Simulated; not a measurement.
Sn⁺ (Z = 50, 49 electrons); electrons: [Kr] 4d8 5s2 5p3 (high spin). Theory: scalar-relativistic Kohn-Sham, AM05, spin-polarised, spherical densities, finite nucleus (computed with the in-house radial solver).

Wanted: the number of electrons inside radius r (solid) and the radial density 4πr²ρ (dashed).

The count levels off at 49 electrons. Half of them lie within 0.399 bohr, 90 % within 1.65 bohr and 99 % within 3.52 bohr. The radial density has minima at 0.0401, 0.173 and 0.571 bohr, where the count stands at 2.0, 11.2 and 29.0; these part the shells that the density resolves.

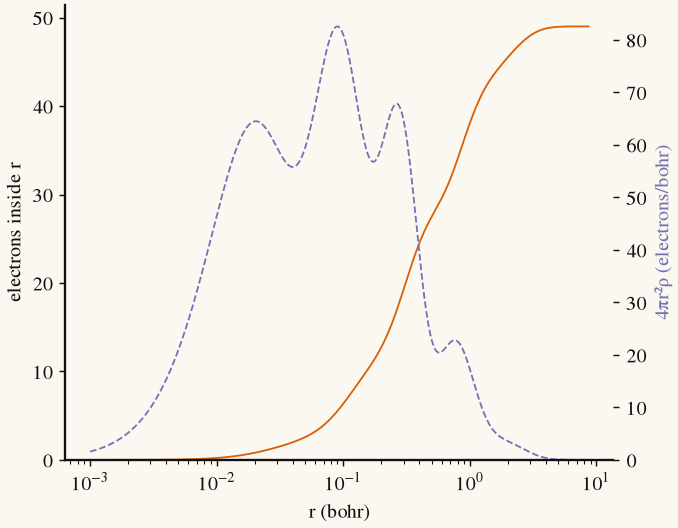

Cost: the run behind this took 0.28 s of wall time on one thread (processor not recorded).
